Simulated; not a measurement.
## Run report: K8Nb8O24H, single-point calculation (part 1 of 2)

K8Nb8O24H (defect cell, 41 atoms in the cell), computed with DFT, HSE06, PAW, plane waves (unnamed code).

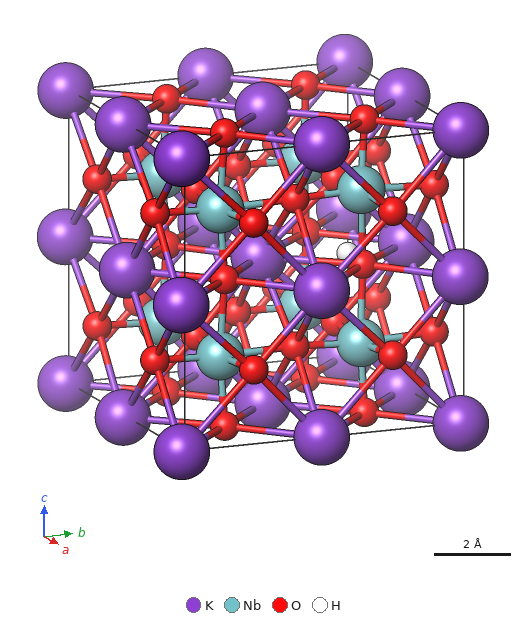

**Figure 1.** The input geometry (ball-and-stick view of the cell of the calculation, seen slightly off an axis).

**Key numbers**

- outcome: converged
- electrons treated: 321
- free energy: −62414.1479 eV
- Fermi energy: 11.139 eV
- net moment of the cell: 1.00 μB
- largest force (length of the vector): 0.833 eV/Å
- hardware: 8 threads of Arm Neoverse-N1, 14 GiB of memory available, shared host
- wall time: 7 min (CPU time 51 min)
- peak memory: 2.4 GiB

**Notes**

Warnings of the run: the gap may close elsewhere in the zone; the state was not tested for a lower one. The k-point mesh is coarse for a cell of this size, so the results may not be converged.

**Input file**
```yaml
crystal:
  lattice:
    - [7.972960, 0.000000, 0.000000]
    - [0.000000, 7.972960, 0.000000]
    - [0.000000, 0.000000, 7.972960]
  atoms:
    - { symbol: K, position: [0.999135, 0.989408, 0.997985] }
    - { symbol: K, position: [0.994795, 0.989255, 0.497452] }
    - { symbol: K, position: [0.000895, 0.490198, 0.999262] }
    - { symbol: K, position: [0.996173, 0.492076, 0.498328] }
    - { symbol: K, position: [0.491727, 0.989934, 0.996935] }
    - { symbol: K, position: [0.485513, 0.007030, 0.496457] }
    - { symbol: K, position: [0.492778, 0.490486, 0.998161] }
    - { symbol: K, position: [0.489209, 0.477820, 0.497632], spin: 0.5 }
    - { symbol: Nb, position: [0.236869, 0.236945, 0.241502] }
    - { symbol: Nb, position: [0.236465, 0.236968, 0.742946] }
    - { symbol: Nb, position: [0.247646, 0.736262, 0.247930] }
    - { symbol: Nb, position: [0.250646, 0.736437, 0.746117] }
    - { symbol: Nb, position: [0.738479, 0.234797, 0.240617] }
    - { symbol: Nb, position: [0.738337, 0.234545, 0.741968] }
    - { symbol: Nb, position: [0.747769, 0.734728, 0.239761] }
    - { symbol: Nb, position: [0.753505, 0.734246, 0.763379] }
    - { symbol: O, position: [0.249182, 0.247841, 0.002721] }
    - { symbol: O, position: [0.247944, 0.246805, 0.503167] }
    - { symbol: O, position: [0.247921, 0.746273, 0.000944] }
    - { symbol: O, position: [0.249861, 0.748429, 0.500818] }
    - { symbol: O, position: [0.749915, 0.246931, 0.002971] }
    - { symbol: O, position: [0.749548, 0.246720, 0.503113] }
    - { symbol: O, position: [0.748111, 0.748341, 0.001144] }
    - { symbol: O, position: [0.730178, 0.749723, 0.501834] }
    - { symbol: O, position: [0.999066, 0.247613, 0.252825] }
    - { symbol: O, position: [0.999104, 0.246978, 0.753911] }
    - { symbol: O, position: [0.996946, 0.746492, 0.253723] }
    - { symbol: O, position: [0.997401, 0.746345, 0.745413] }
    - { symbol: O, position: [0.499913, 0.246905, 0.252640] }
    - { symbol: O, position: [0.499922, 0.246505, 0.752947] }
    - { symbol: O, position: [0.500147, 0.747610, 0.252270] }
    - { symbol: O, position: [0.501393, 0.747240, 0.744036] }
    - { symbol: O, position: [0.248992, 0.998746, 0.251663] }
    - { symbol: O, position: [0.249020, 0.998224, 0.752883] }
    - { symbol: O, position: [0.250213, 0.496326, 0.253375] }
    - { symbol: O, position: [0.250137, 0.496229, 0.752083] }
    - { symbol: O, position: [0.749850, 0.996841, 0.251715] }
    - { symbol: O, position: [0.751021, 0.996812, 0.754167] }
    - { symbol: O, position: [0.750408, 0.497319, 0.251454] }
    - { symbol: O, position: [0.751900, 0.496657, 0.755135] }
    - { symbol: H, position: [0.607177, 0.747265, 0.511192], spin: 0.5 }
  symmetry: { detect: false }
kpoints:
  mp_grid: { grid: [1, 1, 1], shift: [0.25, 0.25, 0.25] }
hamiltonian:
  xc: hse06
magnetization:
  spin_polarized: true
scf:
  occupations: { method: fermi_dirac, width: 0.01 }
output:
  forces: true
  eigenvalues: true
  populations: true
  eigenstates: { kpoints: [[0.25, 0.25, 0.25]], e_range: [-6.0, 6.0], localisation: true }
  write_density: true
  write_potential: true
  elf: true
  volumetric_format: npy
```

Command:
```bash
dft run in.yaml --threads 8 --pin off --max-ram 13300MiB --runs-dir r --events-out ev --progress --plain
```

**The program's output**
```
Pseudopotentials: kind: paw
Functional definition: HSE06
  parameter a = 0.25
  parameter omega = 0.11/bohr
  exchange = pbe_x - a*pbe_x_sr(omega) + a*exact_x_sr(omega)
  correlation = pbe_c
Crystal: 41 atoms, lattice volume = 506.826 Å³
Basis set: ecut = 420 eV, 9843 PW (Γ), exchange–correlation on 108×108×108 points (8 copies of the dense FFT grid, shifted against one another)
Bands: 202, of which v1, the nominal top of the filled ones, is band 161 counted from 1 (160 counted from 0)
Symmetry: 1 space group operations
k-points: 1
Non-local potential: K, projectors of the file, l = 0: 3, l = 1: 2, l = 2: 2
Non-local potential: Nb, projectors of the file, l = 0: 3, l = 1: 2, l = 2: 2, l = 3: 1
Non-local potential: O, projectors of the file, l = 0: 2, l = 1: 2, l = 2: 1
Non-local potential: H, projectors of the file, l = 0: 2, l = 1: 1
PAW form: soft (Blöchl's): semilocal exchange-correlation on the pseudo side does not see the compensation charge
PAW frozen core: K, regenerated for the run's functional, and the local potential with it (the file was generated under x = pbe(κ = 0.804, μ = 0.2195149727645171), c = pbe(β = 0.06672455060314922))
PAW frozen core: Nb, regenerated for the run's functional, and the local potential with it (the file was generated under x = pbe(κ = 0.804, μ = 0.2195149727645171), c = pbe(β = 0.06672455060314922))
PAW frozen core: O, regenerated for the run's functional, and the local potential with it (the file was generated under x = pbe(κ = 0.804, μ = 0.2195149727645171), c = pbe(β = 0.06672455060314922))
PAW one-centre angular grid: K, 110 points (default); XC on 64 Gauss nodes
PAW one-centre angular grid: Nb, 590 points (default); XC on 64 Gauss nodes
PAW one-centre angular grid: O, 110 points (default); XC on 96 Gauss nodes
PAW one-centre angular grid: H, 110 points (default); XC on 64 Gauss nodes
Initial density: superposition of atomic densities (chi_scale 0.1, normalization cell, long waves kept (reshape's long-wave potential 0.05 eV rms))
Starting moments: Σ|m| = 1 μB on 2 of 41 sites
Initial wavefunctions: pseudopotential atomic-orbital guess
Functional: x = pbe(κ = 0.804, μ = 0.2195149727645171), c = pbe(β = 0.06672455060314922), warm-up for x = pbe(κ = 0.804, μ = 0.2195149727645171) + 0.25 (exact − pbe) at short range (hse, ω = 0.20786987370883472 Å⁻¹), c = pbe(β = 0.06672455060314922); HSE06 as pw.x's `hse` composes it (authors' and Libxc's form: `xc: wpbeh`)
iter 1 solved again at ethr=1.24e-2 eV; its pass at ethr=1.00e-1 eV (dr2=3.97e1 eV) is discarded
SCF iter   1: F=—  HF=-62405.737403 eV  |F-HF|=—  |Δ(HF+E_count)|=         —  Δρ=4.02e-2 (↑3.79e-2 ↓4.02e-2)  dr2=4.03e1  dr2_m=2.13e-1  M=0.349 μB ∫|m|=0.462 μB  β_m=0.30  ethr=1.24e-2  ⟨swp⟩=9.0  Hψ=2069  notcnv=0
preconditioner: auto → Kerker (q_TF=auto, 2.528 Å⁻¹)  [metal: Δε(μ)=0.014 eV  Ē_g=13.927 eV  σ=0.010 eV  W_gap=0.34  n_scr=146 (ndim 8)  ℏωp=25.6 eV  f_vac=0.000  D(μ)=48.45/eV (n_scr^D=618)]
spin=Collinear: Kerker preconditioning applied to the charge; magnetization (m = ρ↑ − ρ↓) channel mixes plain (no charge-response kernel on spin).
SCF iter   2: F=—  HF=-62399.907846 eV  |F-HF|=—  |Δ(HF+E_count)|=    5.83e0  Δρ=2.78e-2 (↑2.55e-2 ↓2.78e-2)  dr2=1.83e1  dr2_m=1.26e-1  M=0.697 μB ∫|m|=0.765 μB  β_m=0.30  ethr=1.24e-2  ⟨swp⟩=6.5  Hψ=850  notcnv=0  defer=2
preconditioner: auto → none  [insulator: Δε(μ)=0.034 eV  Ē_g=13.487 eV  σ=0.010 eV  W_gap=0.70  n_scr=146 (ndim 8)  ℏωp=25.6 eV  f_vac=0.000  D(μ)=25.94/eV (n_scr^D=250)]
iter 3 solved again at ethr=4.43e-4 eV; its pass at ethr=5.71e-3 eV (dr2=1.42e0 eV) is discarded
SCF iter   3: F=—  HF=-62394.975885 eV  |F-HF|=—  |Δ(HF+E_count)|=    4.93e0  Δρ=1.13e-2 (↑1.08e-2 ↓1.13e-2)  dr2=1.45e0  dr2_m=8.84e-2  M=0.952 μB ∫|m|=1.012 μB  β_m=0.30  ethr=4.43e-4  ⟨swp⟩=6.0  Hψ=1932  notcnv=0
SCF iter   4: F=—  HF=-62394.824947 eV  |F-HF|=—  |Δ(HF+E_count)|=   1.51e-1  Δρ=6.48e-3 (↑6.48e-3 ↓6.12e-3)  dr2=5.02e-1  dr2_m=6.01e-2  M=0.999 μB ∫|m|=1.083 μB  β_m=0.30  ethr=4.43e-4  ⟨swp⟩=8.0  Hψ=1143  notcnv=0  defer=1
SCF iter   5: F=—  HF=-62394.836935 eV  |F-HF|=—  |Δ(HF+E_count)|=   1.20e-2  Δρ=4.22e-3 (↑4.22e-3 ↓4.04e-3)  dr2=1.36e-1  dr2_m=2.95e-2  M=1.000 μB ∫|m|=1.085 μB  β_m=0.30  ethr=1.56e-4  ⟨swp⟩=8.0  Hψ=957  notcnv=0  defer=2
SCF iter   6: F=—  HF=-62394.886769 eV  |F-HF|=—  |Δ(HF+E_count)|=   4.98e-2  Δρ=2.72e-3 (↑2.72e-3 ↓2.24e-3)  dr2=4.52e-2  dr2_m=1.69e-2  M=1.000 μB ∫|m|=1.106 μB  β_m=0.30  ethr=4.25e-5  ⟨swp⟩=7.5  Hψ=1022  notcnv=0  defer=3
SCF iter   7: F=—  HF=-62394.893669 eV  |F-HF|=—  |Δ(HF+E_count)|=   6.90e-3  Δρ=1.65e-3 (↑1.65e-3 ↓1.45e-3)  dr2=4.01e-3  dr2_m=9.68e-3  M=1.000 μB ∫|m|=1.117 μB  β_m=0.30  ethr=1.41e-5  ⟨swp⟩=7.5  Hψ=957  notcnv=0  defer=3
Mixer restart at iter 7: flushing history
spin-set hold released at iteration 7 (site moments contracting): the magnetisation degrees of freedom join the quasi-Newton model from the next iteration; the mixer history was flushed
SCF iter   8: F=—  HF=-62394.899845 eV  |F-HF|=—  |Δ(HF+E_count)|=   6.18e-3  Δρ=1.17e-3 (↑1.17e-3 ↓1.13e-3)  dr2=1.65e-3  dr2_m=5.55e-3  M=1.000 μB ∫|m|=1.130 μB  β_m=0.50  ethr=1.25e-6  ⟨swp⟩=6.0  Hψ=1051  notcnv=0  defer=4
SCF iter   9: F=—  HF=-62394.906745 eV  |F-HF|=—  |Δ(HF+E_count)|=   6.90e-3  Δρ=8.10e-4 (↑8.10e-4 ↓6.06e-4)  dr2=6.85e-3  dr2_m=1.73e-3  M=1.000 μB ∫|m|=1.145 μB  β_m=0.49  ethr=5.13e-7  ⟨swp⟩=7.5  Hψ=1175  notcnv=0  defer=3
SCF iter  10: F=—  HF=-62394.908537 eV  |F-HF|=—  |Δ(HF+E_count)|=   1.79e-3  Δρ=3.68e-4 (↑3.68e-4 ↓2.21e-4)  dr2=2.17e-3  dr2_m=1.48e-4  M=1.000 μB ∫|m|=1.168 μB  β_m=0.39  ethr=5.13e-7  ⟨swp⟩=6.5  Hψ=1155  notcnv=0  defer=3
SCF iter  11: F=—  HF=-62394.908223 eV  |F-HF|=—  |Δ(HF+E_count)|=   3.15e-4  Δρ=1.45e-4 (↑1.42e-4 ↓1.45e-4)  dr2=2.59e-5  dr2_m=8.28e-5  M=1.000 μB ∫|m|=1.170 μB  β_m=0.61  ethr=5.13e-7  ⟨swp⟩=5.0  Hψ=808  notcnv=0  defer=1
SCF iter  12: F=—  HF=-62394.908307 eV  |F-HF|=—  |Δ(HF+E_count)|=   8.37e-5  Δρ=6.19e-5 (↑6.19e-5 ↓6.09e-5)  dr2=7.34e-5  dr2_m=8.35e-6  M=1.000 μB ∫|m|=1.176 μB  β_m=0.54  ethr=8.08e-9  ⟨swp⟩=4.0  Hψ=1211  notcnv=0
SCF iter  13: F=—  HF=-62394.908305 eV  |F-HF|=—  |Δ(HF+E_count)|=   1.19e-6  Δρ=4.64e-5 (↑4.64e-5 ↓3.73e-5)  dr2=4.96e-5  dr2_m=3.10e-6  M=1.000 μB ∫|m|=1.177 μB  β_m=0.44  ethr=8.08e-9  ⟨swp⟩=4.0  Hψ=977  notcnv=0
SCF iter  14: F=-62394.908296 eV  HF=-62394.908299 eV  |F-HF|=2.19e-6  |Δ(HF+E_count)|=   6.89e-6  Δρ=1.97e-5 (↑1.82e-5 ↓1.97e-5)  dr2=3.25e-6  dr2_m=9.67e-7  M=1.000 μB ∫|m|=1.178 μB  ethr=8.08e-9  ⟨swp⟩=3.0  Hψ=748  notcnv=0
SCF 1 stopped early in 14 iterations: F = -62394.908296 eV  dr2 = 3.25e-6
  greatest PAW one-centre occupation: 0.999 electrons in one spin orbital (limit 2), on the Nb atom at site 9 (counted from 0), in its partial waves of l = 0
Initial density: handed on by an earlier stage of this run
Starting moments: Σ|m| = 1 μB on 2 of 41 sites; this step starts from the density that it was given
Initial wavefunctions: those handed on with the density
Functional: x = pbe(κ = 0.804, μ = 0.2195149727645171) + 0.25 (exact − pbe) at short range (hse, ω = 0.20786987370883472 Å⁻¹), c = pbe(β = 0.06672455060314922); HSE06 as pw.x's `hse` composes it (authors' and Libxc's form: `xc: wpbeh`)
Exchange kernel: α = 0.2500, screened, ω = 0.2079 Å⁻¹, Wigner–Seitz truncation, v(0) = 776.4164 eV·Å³, q-mesh 1×1×1, nearest image of the exchange supercell L = 7.97 Å, pair-density grid 40×40×40, without the augmentation charges, whose exchange is taken in its separable form (sized by the pseudopotential files, 54×54×54 at the most)
Frozen-core exchange: fock
SCF iter   1: F=—  HF=-62414.678771 eV  |F-HF|=—  |Δ(HF+E_count)|=         —  Δρ=8.41e-3 (↑8.24e-3 ↓8.41e-3)  dr2=2.27e0  dr2_m=1.16e-3  M=1.000 μB ∫|m|=1.226 μB  β_m=0.30  ethr=1.01e-8  ⟨swp⟩=14.0  Hψ=2768  notcnv=0
preconditioner: auto → none  [insulator: Δε(μ)=0.938 eV  Ē_g=15.166 eV  σ=0.010 eV  W_gap=1.00  n_scr=146 (ndim 8)  ℏωp=25.6 eV  f_vac=0.014  D(μ)=0.00/eV (n_scr^D=0)]
SCF iter   2: F=—  HF=-62414.186483 eV  |F-HF|=—  |Δ(HF+E_count)|=   4.92e-1  Δρ=4.05e-3 (↑4.05e-3 ↓4.05e-3)  dr2=3.10e-1  dr2_m=1.53e-3  M=1.000 μB ∫|m|=1.251 μB  β_m=0.35  ethr=1.01e-8  ⟨swp⟩=6.5  Hψ=2182  notcnv=0
SCF iter   5: F=—  HF=-62414.149814 eV  |F-HF|=—  |Δ(HF+E_count)|=   9.62e-4  Δρ=6.77e-4 (↑6.05e-4 ↓6.77e-4)  dr2=8.97e-3  dr2_m=2.08e-4  M=1.000 μB ∫|m|=1.286 μB  β_m=0.54  ethr=1.01e-8  ⟨swp⟩=5.0  Hψ=1547  notcnv=0
SCF iter   6: F=—  HF=-62414.149726 eV  |F-HF|=—  |Δ(HF+E_count)|=   8.76e-5  Δρ=3.23e-4 (↑3.23e-4 ↓2.39e-4)  dr2=2.31e-3  dr2_m=9.64e-5  M=1.000 μB ∫|m|=1.293 μB  β_m=0.45  ethr=1.01e-8  ⟨swp⟩=5.0  Hψ=1627  notcnv=0
SCF iter   7: F=—  HF=-62414.149367 eV  |F-HF|=—  |Δ(HF+E_count)|=   3.59e-4  Δρ=1.75e-4 (↑1.75e-4 ↓1.01e-4)  dr2=1.50e-4  dr2_m=3.94e-5  M=1.000 μB ∫|m|=1.298 μB  β_m=0.57  ethr=1.01e-8  ⟨swp⟩=4.5  Hψ=1255  notcnv=0
SCF iter   8: F=-62414.149350 eV  HF=-62414.149377 eV  |F-HF|=2.71e-5  |Δ(HF+E_count)|=   9.26e-6  Δρ=7.86e-5 (↑7.86e-5 ↓6.79e-5)  dr2=4.64e-5  dr2_m=1.33e-5  M=1.000 μB ∫|m|=1.301 μB  ethr=1.01e-8  ⟨swp⟩=5.0  Hψ=1218  notcnv=0
SCF 2 stopped early in 8 iterations: F = -62414.149350 eV  dr2 = 4.64e-5
  Residual-converged pass: ⟨swp⟩=3.0  Hψ=1013  notcnv=0  max |occ|·‖R‖ = 4.7e-6 eV (tolerance 6.7e-6 eV)  dr2=4.65e-5  dr2_m=1.33e-5  dr2_onsite=4.74e-6  max |Δocc| = 0.0e0
  greatest PAW one-centre occupation: 1.000 electrons in one spin orbital (limit 2), on the Nb atom at site 9 (counted from 0), in its partial waves of l = 0
hybrid outer 1: dexx = +1.800e-1 eV, tail = 2.19e-4 eV
```
